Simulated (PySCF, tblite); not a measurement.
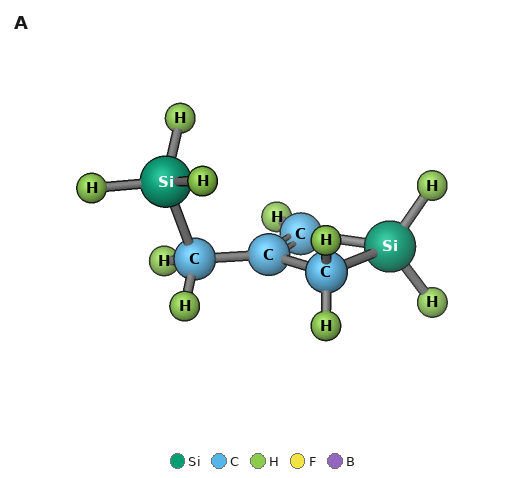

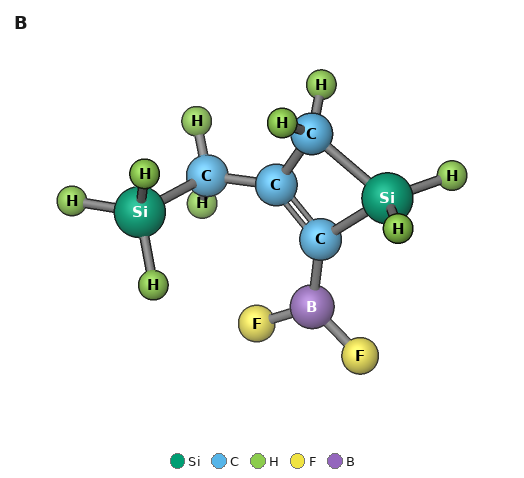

Two related species, optimised with GFN2-xTB; properties computed with PySCF 2.14.0. Both: charge 0, singlet.

> What are A and B?

A is C4H10Si2 ([SiH3]CC1=C[SiH2]C1), B is C4H9BF2Si2 (FB(F)C1=C(C[SiH3])C[SiH2]1).

Compare them. With PBE0/pcSseg-1: dipole moment (D), HOMO–LUMO gap (eV), HOMO energy (Kohn–Sham orbital) (eV).

```json
{"quantity": "dipole moment (D)", "A": "0.69", "B": "3.03"}
{"quantity": "HOMO–LUMO gap (eV)", "A": "7.04", "B": "6.18"}
{"quantity": "HOMO energy (Kohn–Sham orbital) (eV)", "A": "−7.04", "B": "−7.56"}
```

Each is one conformer, and GFN2-xTB frequency runs at these geometries show minima.

The geometry is semi-empirical. Around B, Si such bond lengths and angles can be off by a tenth of an ångström or more and by several degrees, and values that hang on the shape move with them.
